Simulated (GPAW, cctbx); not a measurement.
# How far are the atoms of Ca3TlN from free atoms?

Question: by how much does bonding change the X-ray structure factors of Ca3TlN, and what does a routine refinement make of it?

The structure was built from the perovskite structure type, with a starting volume within about 10 % of a database entry's, and then relaxed; it need not be the stable form. All numbers below are calculated.

## 1. Find the equilibrium geometry

The density hangs on the geometry, so cell and atoms are relaxed first, with the symmetry held. The cutoff is set higher than for the density because stress converges slowly with plane waves.

Settings: GPAW 26.7.0, PBE, 900 eV, 4×4×4 k-points, Fermi–Dirac width 0.1 eV, BFGS to 0.03 eV/Å.

```text
cell
1.0
     5.127038177    0.000000000    0.000000000
     0.000000000    5.127038177    0.000000000
     0.000000000    0.000000000    5.127038177
Tl N Ca
1 1 3
Direct
0.000000000 0.000000000 0.000000000
0.500000000 0.500000000 0.500000000
0.000000000 0.500000000 0.500000000
0.500000000 0.000000000 0.500000000
0.500000000 0.500000000 0.000000000
```

```console
$ OMP_NUM_THREADS=1 mpirun -n 4 gpaw python run.py > gpaw.log
```

```text
BFGS:    0      -20.134495        0.658563
BFGS:    1      -20.152541        0.626214
BFGS:    2      -20.306858        0.047542
BFGS:    3      -20.307497        0.005181
cell  4.9539 4.9539 4.9539  90.00 90.00 90.00
volume 121.577 A^3, largest force 0.000 eV/A, largest stress 0.03 GPa
```

After 3 steps the volume has changed by -9.8 % and the energy by -0.173 eV; the largest stress left is 0.03 GPa. It took 61 s on 4 cores of Arm Neoverse V1 (shared host), peak memory 0.97 GiB.

Relaxed structure: Pm-3m (no. 221), a = 4.9539 Å, b = 4.9539 Å, c = 4.9539 Å, α = 90.00°, β = 90.00°, γ = 90.00°.

| atom | mult. | x | y | z |
| --- | --- | --- | --- | --- |
| Tl1 | 1 | 0 | 0 | 0 |
| Ca1 | 3 | 0 | 1/2 | 1/2 |
| N1 | 1 | 1/2 | 1/2 | 1/2 |

## 2. Density and charge transfer

X-rays see the whole electron density, so the PAW density is rebuilt with its core regions. Subtracting spherical free atoms from the same code cancels the cores and leaves the deformation density Δρ, the part due to bonding.

Settings: PBE, 550 eV, 5×5×5 k-points, Fermi–Dirac width 0.1 eV; primitive cell of 5 atoms.

```console
$ OMP_NUM_THREADS=1 mpirun -n 4 gpaw python run.py > gpaw.log
```

```text
|iter:   1|       0s |  -23.151711 | +0.27 |       |
|iter:   2|       1s |  -22.145475 | -1.19 | -1.14 |
|iter:   3|       2s |  -19.989189 | -0.36 | -1.20 |
...
|iter:   9|       7s |  -19.860869c| -5.94 | -3.82 |
|iter:  10|       8s |  -19.860864c| -6.41 | -4.03c|
|iter:  11|       9s |  -19.860865c| -7.76c| -5.03c|
```

```text
grid (54, 54, 54)  electrons 148.000  moved by bonding 1.147 e
deformation density beyond 0.5 A of the nuclei: max 0.107, min -0.043 e/A^3
atom        x       y       z   Voronoi charge  moment
Tl1    0.0000  0.0000  0.0000     -0.065       0.00
Ca2    0.0000  0.5000  0.5000      0.231       0.00
Ca3    0.5000  0.0000  0.5000      0.231       0.00
Ca4    0.5000  0.5000  0.0000      0.231       0.00
N 5    0.5000  0.5000  0.5000     -0.629       0.00
mean inner potential of superposed free atoms 16.851 V
total magnetic moment 0.000 muB
```

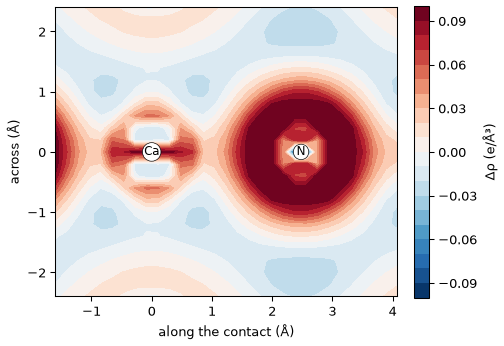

Deformation density in a plane through the shortest contact of the Ca atom at the origin; red gains electrons, blue loses them.

N gains most (-0.63 e) and Ca loses most (+0.23 e), as electronegativity suggests. Such charges fall far short of formal ones, since overlapping free atoms already put density on their neighbours. Along the shortest contact from the Ca atom at the map's origin, Ca–N at 2.48 Å, Δρ is +0.04 e/Å³ at the midpoint and highest, +0.10, 1.92 Å from Ca (points within 0.5 Å of a nucleus left out): little sits at the middle, as in a polar contact, whose build-up shifts to the more electronegative atom. Point values carry grid noise of about 0.01 e/Å³. The run needed 11 iterations, 15 s.

## 3. From the density to structure factors

The Fourier components of Δρ, added to those of the free atoms, give the static X-ray structure factors; the Mott–Bethe relation turns them into the Fourier components V of the potential that fast electrons feel.

```text
static structure factors of the conventional cell: F in electrons, V (Mott-Bethe) in volts
   h  k  l      d  |F| table  |F| free   |F| DFT   change   |V| free  |V| DFT  change %
   0  1  0  4.9539    53.237    53.171    52.666   -0.506     0.767    1.234     61.0
   0  1  1  3.5029    63.060    62.981    63.393    0.412     2.322    2.131     -8.2
   1  1  1  2.8601   110.938   110.959   110.659   -0.300     7.106    7.199      1.3
   0  2  0  2.4770   115.968   115.923   116.305    0.382     7.420    7.331     -1.2
   0  2  1  2.2155    48.978    48.956    48.638   -0.319     0.933    0.992      6.3
   1  2  1  2.0224    55.851    55.809    55.667   -0.142     1.880    1.902      1.2
   0  2  2  1.7515   101.616   101.602   101.642    0.040     5.366    5.362     -0.1
   1  2  2  1.6513    45.928    45.884    45.933    0.049     0.834    0.829     -0.6
   0  3  0  1.6513    45.928    45.884    45.934    0.050     0.834    0.829     -0.6
   0  3  1  1.5666    51.325    51.282    51.215   -0.068     1.547    1.553      0.4
   1  3  1  1.4937    88.307    88.306    88.395    0.089     3.843    3.836     -0.2
   2  2  2  1.4301    91.956    91.967    91.910   -0.057     4.320    4.325      0.1
   0  3  2  1.3740    43.484    43.429    43.513    0.084     0.752    0.746     -0.8
   1  3  2  1.3240    48.016    47.972    47.961   -0.011     1.324    1.324      0.1
```

The largest X-ray change is -0.51 e on 010, 1.0 % of |F|. For electrons V goes as (Z − F)/g², so a change of F counts against Z − F, which is small at low angle and wherever the atoms' terms cancel: |V| of 010 moves by +61.0 % (0.77 to 1.23 V) against -1.0 % in |F|. The last three rows change by 0.08 e or less, against 0.51 e at the top: the effect is concentrated at low angle. The tabulated Hartree–Fock atoms differ from the free DFT atoms by up to 0.08 e, so the choice of reference atom matters too.

## 4. Refining ordinary atoms against data with bonding

Routine crystallography fits spherical atoms. To see the bias, intensities are simulated from tabulated atoms plus the DFT change ΔF, so that bonding alone can misfit (4066 reflections of the full sphere, merged to the counts below, to 0.5 Å, 0.5 % proportional noise plus counting noise, assumed isotropic U as listed, Δρ smeared by the mean U) and refined with cctbx over different ranges.

| range | data | R1 | GooF | U Tl1 (true 0.0022) | U Ca1 (true 0.0038) | U N1 (true 0.005) | largest shift (Å) | Δρ max, min (e/Å³) |
| --- | --- | --- | --- | --- | --- | --- | --- | --- |
| all data | 137 | 0.0015 | 1.28 | 0.0022 | 0.0038 | 0.0049 | 0.0000 | 0.17, -0.15 |
| low resolution, d > 0.84 | 38 | 0.0019 | 1.89 | 0.0021 | 0.0038 | 0.0052 | 0.0000 | 0.13, -0.06 |
| high order, d < 0.75 | 87 | 0.0012 | 0.92 | 0.0022 | 0.0038 | 0.0049 | 0.0000 | 0.08, -0.07 |
| occupancies free, d > 0.7 | 60 | 0.0016 | 1.45 | 0.0022 | 0.0040 | 0.0063 | 0.0000 | 0.09, -0.07 |

With all data GooF is 1.28, diluted by the many high-angle data; the misfit shows at low resolution; the top residual peak, near noise level, lies 0.49 Å from Ca and 1.99 Å from N. No U is off by more than 3 s.u. at low resolution. Symmetry fixes every coordinate, so the shifts are zero by construction. With Tl1 held at 1 and the scale free, the other occupancies refine to Ca1 1.004(0.002) and N1 1.030(0.009), on sites that are all full: they absorb part of the misfit, and only ratios to the fixed site mean anything.

## 5. Answer

Bonding moves 1.15 e in the primitive cell of Ca3TlN and changes the structure factors of the conventional cell in the table above by at most 0.51 e (010, 1.0 %). The shortest bond, Ca–N, has Δρ = +0.04 e/Å³ at its midpoint, low for a shared bond; with the charge transfer this is a polar contact. With all data GooF is 1.28, diluted by the many high-angle data. Limits: static density, frozen cores, no spin–orbit coupling.

[Outputs are excerpts: Python notices, other lines and further rows are left out; steps that failed or that the build refused (PBEsol, TPSS) are not shown.]

[Logs are printed without paths, hosts, clocks, repeated set-up lines and the standing remarks that a program may print on its own settings, such as how far it seeks lower states.]
